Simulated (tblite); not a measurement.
## Run report: C5H13FS2Si, geometry relaxation (part 4 of 4)

C5H13FS2Si; GFN2-xTB geometry optimisation, gas phase (tblite 0.8.0). It belongs to a series of runs on one base structure; here: H on Si replaced by SCH3.

Geometry of the input (Å):
```
C  3.7871  0.0999  0.8174
S  2.0346  0.1420  1.3262
Si 0.8880  -0.2699  -0.3946
F  1.2857  -1.8136  -0.9528
C  -0.9469  -0.2778  -0.0799
C  -1.5983  -0.2201  -1.4805
C  -1.4708  -1.5083  0.5585
C  -1.4530  0.9479  0.6361
S  -1.0619  2.3980  -0.4041
H  3.7953  0.5190  -0.2099
H  4.1822  -0.9339  0.7403
H  4.4153  0.7382  1.4734
H  1.2283  0.7285  -1.4188
H  -1.2699  -1.1765  -1.9703
H  -1.0691  0.6134  -1.9907
H  -2.6888  -0.0916  -1.4135
H  -0.8113  -1.9841  1.2959
H  -1.8108  -2.2172  -0.2480
H  -2.4185  -1.2144  1.0954
H  -1.0599  1.0535  1.6688
H  -2.5711  0.8828  0.6747
H  -1.3968  3.6038  0.2760
```

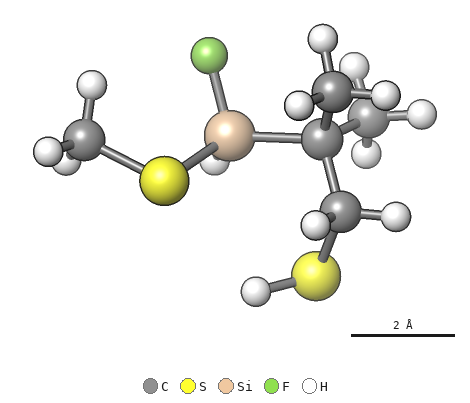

**Figure 1.** The geometry at step 127 of the log (ball-and-stick view, seen at a tilt).

## Trajectory as extended XYZ, continued
```
22
Properties=species:S:1:pos:R:3:forces:R:3 step=107 energy=-826.49596
C     3.5141    0.0214    0.8527    0.0270   0.0100  -0.0020
S     1.8405    0.6034    1.2544    0.0220  -0.0020   0.0150
Si    0.8443    0.0549   -0.5587   -0.0160  -0.0200  -0.0080
F     1.4181   -1.4061   -0.9660    0.0200  -0.0080  -0.0200
C    -1.0135   -0.1923   -0.2163   -0.0190  -0.0020   0.0230
C    -1.7442   -0.3777   -1.5433   -0.0020   0.0040  -0.0060
C    -1.2398   -1.4273    0.6628    0.0030  -0.0050   0.0250
C    -1.5868    1.0263    0.5015   -0.0070   0.0220   0.0110
S    -1.0650    2.5983   -0.2827    0.0140  -0.0160   0.0350
H     3.9687    0.7020    0.1401   -0.0080  -0.0050  -0.0090
H     3.4609   -0.9810    0.4434   -0.0040   0.0030   0.0040
H     4.0814    0.0187    1.7773   -0.0210   0.0140   0.0070
H     1.2405    0.8725   -1.6892    0.0020  -0.0010   0.0110
H    -1.3318   -1.2170   -2.0974    0.0000   0.0000  -0.0020
H    -1.6538    0.5168   -2.1555   -0.0160   0.0090  -0.0090
H    -2.8022   -0.5676   -1.3632    0.0050  -0.0080  -0.0390
H    -0.7034   -1.3405    1.6054    0.0140   0.0220   0.0280
H    -0.8901   -2.3222    0.1534   -0.0240   0.0020  -0.0130
H    -2.2999   -1.5467    0.8851    0.0060  -0.0030  -0.0280
H    -1.2614    1.0665    1.5391   -0.0070  -0.0070  -0.0100
H    -2.6774    1.0183    0.4645    0.0090  -0.0010   0.0240
H    -0.1097    2.8984    0.5918    0.0010  -0.0080  -0.0360
22
Properties=species:S:1:pos:R:3:forces:R:3 step=111 energy=-826.49826
C     3.5236    0.0244    0.8566   -0.0110   0.0140   0.0030
S     1.8428    0.5894    1.2523   -0.0190  -0.0060  -0.0060
Si    0.8374    0.0477   -0.5597    0.0250  -0.0020   0.0030
F     1.4152   -1.4058   -0.9872    0.0050  -0.0020   0.0010
C    -1.0213   -0.1898   -0.2151    0.0080   0.0000  -0.0050
C    -1.7434   -0.3774   -1.5475   -0.0050   0.0000   0.0000
C    -1.2471   -1.4234    0.6659   -0.0080  -0.0050  -0.0010
C    -1.5916    1.0282    0.5076    0.0100  -0.0040  -0.0010
S    -1.0749    2.6048   -0.2668    0.0090  -0.0030   0.0120
H     3.9703    0.7032    0.1384    0.0050   0.0090  -0.0150
H     3.4876   -0.9831    0.4584   -0.0190  -0.0030   0.0070
H     4.0808    0.0430    1.7866    0.0210  -0.0010   0.0010
H     1.2184    0.8756   -1.6872    0.0210   0.0120   0.0010
H    -1.3121   -1.2072   -2.1019   -0.0060  -0.0010  -0.0080
H    -1.6645    0.5203   -2.1575   -0.0060   0.0030   0.0200
H    -2.7990   -0.5882   -1.3795   -0.0050   0.0050  -0.0110
H    -0.7021   -1.3360    1.6046   -0.0180  -0.0020   0.0040
H    -0.9080   -2.3206    0.1528   -0.0080   0.0090   0.0030
H    -2.3070   -1.5364    0.8917    0.0050  -0.0070   0.0020
H    -1.2604    1.0595    1.5436   -0.0140   0.0090   0.0020
H    -2.6824    1.0238    0.4769    0.0090  -0.0150   0.0110
H    -0.0728    2.8672    0.5661    0.0020  -0.0080  -0.0230
22
Properties=species:S:1:pos:R:3:forces:R:3 step=115 energy=-826.49883
C     3.5288    0.0270    0.8577    0.0050  -0.0010  -0.0010
S     1.8440    0.5821    1.2542    0.0060   0.0050   0.0080
Si    0.8415    0.0451   -0.5599   -0.0140  -0.0020  -0.0110
F     1.4211   -1.4072   -0.9885   -0.0020  -0.0010  -0.0030
C    -1.0201   -0.1899   -0.2163    0.0000  -0.0110   0.0030
C    -1.7456   -0.3775   -1.5477   -0.0010   0.0020   0.0010
C    -1.2525   -1.4226    0.6645    0.0030  -0.0050   0.0040
C    -1.5896    1.0273    0.5087   -0.0010  -0.0040   0.0000
S    -1.0807    2.6059   -0.2652    0.0070   0.0020   0.0040
H     3.9713    0.7044    0.1340   -0.0160  -0.0120   0.0080
H     3.4963   -0.9838    0.4657   -0.0120   0.0190   0.0060
H     4.0903    0.0517    1.7861   -0.0060   0.0080  -0.0210
H     1.2255    0.8776   -1.6845    0.0100  -0.0040   0.0170
H    -1.3152   -1.2065   -2.1046    0.0020   0.0160  -0.0050
H    -1.6717    0.5220   -2.1549    0.0110   0.0080   0.0020
H    -2.8011   -0.5904   -1.3807    0.0010   0.0050   0.0120
H    -0.7123   -1.3383    1.6060    0.0000   0.0020   0.0010
H    -0.9158   -2.3201    0.1516    0.0050  -0.0110   0.0000
H    -2.3131   -1.5330    0.8873   -0.0080   0.0000  -0.0050
H    -1.2599    1.0589    1.5450    0.0100   0.0050   0.0000
H    -2.6803    1.0184    0.4819   -0.0020  -0.0060  -0.0040
H    -0.0712    2.8683    0.5586    0.0030  -0.0140  -0.0180
22
Properties=species:S:1:pos:R:3:forces:R:3 step=119 energy=-826.49942
C     3.5284    0.0308    0.8586   -0.0230   0.0020  -0.0040
S     1.8420    0.5804    1.2552   -0.0080   0.0060   0.0010
Si    0.8398    0.0401   -0.5605    0.0070   0.0010   0.0340
F     1.4187   -1.4109   -0.9946   -0.0010   0.0080   0.0020
C    -1.0212   -0.1930   -0.2153    0.0000   0.0110   0.0070
C    -1.7442   -0.3757   -1.5487    0.0060   0.0150   0.0040
C    -1.2572   -1.4247    0.6652   -0.0050  -0.0040  -0.0060
C    -1.5870    1.0249    0.5122    0.0020   0.0040   0.0000
S    -1.0829    2.6033   -0.2664   -0.0030  -0.0040   0.0060
H     3.9662    0.7046    0.1303   -0.0060   0.0090  -0.0210
H     3.4934   -0.9810    0.4728    0.0080  -0.0180  -0.0110
H     4.0948    0.0618    1.7828   -0.0070   0.0070   0.0120
H     1.2226    0.8807   -1.6782    0.0170  -0.0030  -0.0040
H    -1.3089   -1.1996   -2.1090   -0.0090   0.0020  -0.0040
H    -1.6683    0.5273   -2.1505    0.0000   0.0080   0.0000
H    -2.7999   -0.5909   -1.3863    0.0050   0.0030   0.0120
H    -0.7230   -1.3343    1.6096   -0.0030  -0.0190   0.0000
H    -0.9155   -2.3222    0.1551    0.0020  -0.0060   0.0150
H    -2.3196   -1.5357    0.8809    0.0090  -0.0040  -0.0040
H    -1.2489    1.0614    1.5461    0.0040  -0.0130  -0.0090
H    -2.6780    1.0129    0.4947    0.0070   0.0070  -0.0120
H    -0.0617    2.8594    0.5452   -0.0020  -0.0120  -0.0200
22
Properties=species:S:1:pos:R:3:forces:R:3 step=123 energy=-826.50048
C     3.5260    0.0371    0.8582    0.0110  -0.0060  -0.0080
S     1.8391    0.5764    1.2639    0.0040   0.0060   0.0110
Si    0.8407    0.0396   -0.5538    0.0140  -0.0030  -0.0040
F     1.4214   -1.4063   -1.0010   -0.0010  -0.0120   0.0150
C    -1.0211   -0.1951   -0.2126    0.0090  -0.0130  -0.0090
C    -1.7427   -0.3693   -1.5479    0.0010  -0.0060  -0.0050
C    -1.2650   -1.4281    0.6655    0.0080  -0.0020   0.0000
C    -1.5864    1.0220    0.5158    0.0000  -0.0070  -0.0060
S    -1.0904    2.5993   -0.2660   -0.0070   0.0130  -0.0070
H     3.9550    0.7054    0.1186   -0.0250   0.0070  -0.0060
H     3.4956   -0.9789    0.4816    0.0090  -0.0060   0.0020
H     4.1014    0.0819    1.7770   -0.0220   0.0010  -0.0030
H     1.2401    0.8826   -1.6657   -0.0130  -0.0040   0.0130
H    -1.3075   -1.1869   -2.1173    0.0060  -0.0100   0.0070
H    -1.6685    0.5380   -2.1437   -0.0100   0.0080   0.0140
H    -2.7972   -0.5904   -1.3854    0.0010   0.0180   0.0020
H    -0.7326   -1.3428    1.6113    0.0050  -0.0050   0.0030
H    -0.9287   -2.3298    0.1590    0.0100   0.0100  -0.0100
H    -2.3279   -1.5336    0.8810    0.0020   0.0040  -0.0120
H    -1.2443    1.0598    1.5481   -0.0080  -0.0100   0.0030
H    -2.6771    1.0066    0.4987   -0.0040   0.0130   0.0060
H    -0.0404    2.8319    0.5138    0.0120   0.0060  -0.0060
22
Properties=species:S:1:pos:R:3:forces:R:3 step=127 energy=-826.50108
C     3.5240    0.0400    0.8561   -0.0060   0.0000   0.0050
S     1.8370    0.5725    1.2684   -0.0090  -0.0080   0.0050
Si    0.8439    0.0334   -0.5503   -0.0090  -0.0030  -0.0020
F     1.4208   -1.4124   -1.0020    0.0060  -0.0070   0.0200
C    -1.0179   -0.1973   -0.2119   -0.0060   0.0040   0.0030
C    -1.7396   -0.3662   -1.5476   -0.0060   0.0020   0.0060
C    -1.2677   -1.4300    0.6646    0.0060  -0.0010   0.0000
C    -1.5823    1.0194    0.5180   -0.0030   0.0040   0.0020
S    -1.0959    2.5988   -0.2664   -0.0020   0.0030   0.0050
H     3.9407    0.7074    0.1088   -0.0040  -0.0090   0.0010
H     3.4999   -0.9801    0.4897    0.0050   0.0060  -0.0050
H     4.0998    0.0968    1.7733    0.0140   0.0050  -0.0040
H     1.2417    0.8811   -1.6583   -0.0020   0.0000  -0.0020
H    -1.3040   -1.1811   -2.1210   -0.0070   0.0080   0.0050
H    -1.6694    0.5462   -2.1362    0.0100  -0.0050  -0.0020
H    -2.7938   -0.5861   -1.3837   -0.0050  -0.0040  -0.0030
H    -0.7417   -1.3473    1.6144    0.0050   0.0030  -0.0050
H    -0.9291   -2.3314    0.1596    0.0020   0.0010  -0.0120
H    -2.3326   -1.5317    0.8723    0.0060  -0.0110  -0.0080
H    -1.2388    1.0554    1.5501    0.0040   0.0070  -0.0030
H    -2.6731    1.0032    0.5053   -0.0050   0.0050  -0.0020
H    -0.0323    2.8287    0.4961    0.0060   0.0000  -0.0040
22
Properties=species:S:1:pos:R:3:forces:R:3 step=131 energy=-826.50146
C     3.5254    0.0430    0.8568    0.0000   0.0040  -0.0040
S     1.8359    0.5664    1.2727    0.0030  -0.0140   0.0080
Si    0.8432    0.0279   -0.5469    0.0070  -0.0010   0.0100
F     1.4215   -1.4183   -0.9952    0.0010  -0.0010   0.0120
C    -1.0192   -0.1994   -0.2101   -0.0010   0.0080  -0.0020
C    -1.7414   -0.3624   -1.5457    0.0030   0.0070  -0.0080
C    -1.2713   -1.4344    0.6622   -0.0050   0.0040  -0.0120
C    -1.5800    1.0186    0.5205   -0.0050   0.0030   0.0020
S    -1.1011    2.5974   -0.2695    0.0140   0.0070   0.0090
H     3.9326    0.7062    0.1012    0.0000   0.0120  -0.0070
H     3.5091   -0.9792    0.4962   -0.0080  -0.0060   0.0090
H     4.1082    0.1123    1.7690   -0.0040   0.0010  -0.0040
H     1.2439    0.8799   -1.6508   -0.0030  -0.0100  -0.0060
H    -1.3059   -1.1736   -2.1234   -0.0060  -0.0130   0.0000
H    -1.6673    0.5527   -2.1292   -0.0080   0.0010  -0.0110
H    -2.7963   -0.5821   -1.3840    0.0040   0.0030  -0.0030
H    -0.7532   -1.3514    1.6160    0.0090  -0.0060  -0.0040
H    -0.9285   -2.3342    0.1567    0.0140   0.0080  -0.0040
H    -2.3374   -1.5400    0.8601   -0.0060  -0.0060   0.0060
H    -1.2300    1.0559    1.5501   -0.0010   0.0120   0.0080
H    -2.6709    1.0042    0.5126   -0.0030  -0.0070   0.0070
H    -0.0277    2.8296    0.4798   -0.0060  -0.0080  -0.0070
22
Properties=species:S:1:pos:R:3:forces:R:3 step=135 energy=-826.50200
C     3.5241    0.0454    0.8552    0.0030   0.0000   0.0000
S     1.8332    0.5554    1.2829    0.0120  -0.0030  -0.0110
Si    0.8450    0.0241   -0.5407   -0.0090   0.0010   0.0070
F     1.4243   -1.4240   -0.9815   -0.0060   0.0020   0.0020
C    -1.0190   -0.1965   -0.2088   -0.0050  -0.0030   0.0010
C    -1.7406   -0.3574   -1.5451   -0.0030  -0.0050  -0.0030
C    -1.2720   -1.4349    0.6579   -0.0020  -0.0060   0.0030
C    -1.5811    1.0202    0.5234    0.0100   0.0030  -0.0040
S    -1.1038    2.5974   -0.2719    0.0030   0.0030   0.0190
H     3.9190    0.7077    0.0915   -0.0070  -0.0020   0.0120
H     3.5141   -0.9800    0.5019   -0.0070   0.0120   0.0100
H     4.1123    0.1258    1.7630    0.0030   0.0020  -0.0120
H     1.2451    0.8724   -1.6477    0.0060  -0.0090   0.0020
H    -1.3087   -1.1716   -2.1216    0.0050   0.0010  -0.0030
H    -1.6664    0.5571   -2.1294    0.0020  -0.0010  -0.0120
H    -2.7952   -0.5759   -1.3823   -0.0120   0.0070  -0.0030
H    -0.7529   -1.3581    1.6123   -0.0100   0.0020  -0.0130
H    -0.9268   -2.3309    0.1473    0.0040   0.0010  -0.0020
H    -2.3386   -1.5423    0.8535    0.0100  -0.0070   0.0120
H    -1.2274    1.0615    1.5521   -0.0120   0.0000  -0.0070
H    -2.6724    1.0031    0.5182    0.0140  -0.0010   0.0060
H    -0.0229    2.8209    0.4687    0.0000   0.0030  -0.0060
22
Properties=species:S:1:pos:R:3:forces:R:3 step=139 energy=-826.50228
C     3.5230    0.0488    0.8543    0.0000   0.0010   0.0030
S     1.8316    0.5482    1.2888   -0.0040   0.0120   0.0050
Si    0.8440    0.0202   -0.5353    0.0000  -0.0040  -0.0020
F     1.4239   -1.4280   -0.9740   -0.0060  -0.0060  -0.0060
C    -1.0211   -0.1975   -0.2091   -0.0010   0.0020  -0.0010
C    -1.7410   -0.3545   -1.5471    0.0000   0.0010   0.0000
C    -1.2751   -1.4375    0.6558    0.0030   0.0030  -0.0020
C    -1.5790    1.0199    0.5252   -0.0050  -0.0010   0.0040
S    -1.1075    2.5992   -0.2679    0.0010   0.0040  -0.0010
H     3.9075    0.7085    0.0837    0.0000   0.0040  -0.0040
H     3.5172   -0.9789    0.5092    0.0010  -0.0030   0.0000
H     4.1172    0.1404    1.7566    0.0070   0.0010   0.0040
H     1.2500    0.8689   -1.6399    0.0030  -0.0070  -0.0010
H    -1.3079   -1.1672   -2.1250   -0.0030  -0.0010   0.0030
H    -1.6643    0.5612   -2.1297   -0.0010  -0.0060  -0.0030
H    -2.7967   -0.5718   -1.3873    0.0030   0.0070  -0.0010
H    -0.7559   -1.3612    1.6096    0.0000   0.0010   0.0010
H    -0.9289   -2.3327    0.1444    0.0000   0.0030  -0.0030
H    -2.3409   -1.5468    0.8535    0.0010   0.0000   0.0000
H    -1.2229    1.0613    1.5527    0.0030  -0.0080   0.0060
H    -2.6698    1.0034    0.5256   -0.0060  -0.0040  -0.0030
H    -0.0136    2.8155    0.4551    0.0030   0.0000   0.0030
22
Properties=species:S:1:pos:R:3:forces:R:3 step=143 energy=-826.50239
C     3.5213    0.0497    0.8550    0.0030   0.0040   0.0000
S     1.8296    0.5490    1.2900    0.0040   0.0010  -0.0060
Si    0.8441    0.0190   -0.5354    0.0030   0.0010   0.0000
F     1.4219   -1.4304   -0.9732   -0.0060  -0.0030  -0.0010
C    -1.0212   -0.1959   -0.2100    0.0010   0.0000   0.0010
C    -1.7418   -0.3542   -1.5475    0.0010   0.0030   0.0010
C    -1.2729   -1.4361    0.6551   -0.0040  -0.0020   0.0010
C    -1.5801    1.0204    0.5254    0.0000  -0.0010  -0.0010
S    -1.1058    2.6010   -0.2642   -0.0070  -0.0040   0.0020
H     3.9039    0.7093    0.0832    0.0010  -0.0030   0.0020
H     3.5161   -0.9785    0.5105    0.0000   0.0050   0.0030
H     4.1175    0.1423    1.7563   -0.0020   0.0020  -0.0020
H     1.2529    0.8651   -1.6407    0.0040  -0.0020  -0.0020
H    -1.3085   -1.1674   -2.1246   -0.0060  -0.0030   0.0020
H    -1.6666    0.5602   -2.1320    0.0080   0.0050  -0.0010
H    -2.7973   -0.5707   -1.3870   -0.0010  -0.0020   0.0010
H    -0.7516   -1.3598    1.6080    0.0030  -0.0010  -0.0020
H    -0.9278   -2.3307    0.1418   -0.0010   0.0010   0.0030
H    -2.3379   -1.5456    0.8561   -0.0040  -0.0020  -0.0040
H    -1.2266    1.0586    1.5543   -0.0020  -0.0010  -0.0040
H    -2.6710    1.0037    0.5220   -0.0010   0.0020   0.0020
H    -0.0088    2.8105    0.4558    0.0070   0.0010   0.0060
```

## Key numbers

- outcome: converged
- total energy: −826.5024 eV
- hardware: 1 CPU thread, shared host
- wall time: 2.7 s
- peak memory: 0.18 GiB

Hardware: one thread of Arm Neoverse N1. The machine was shared with other jobs.
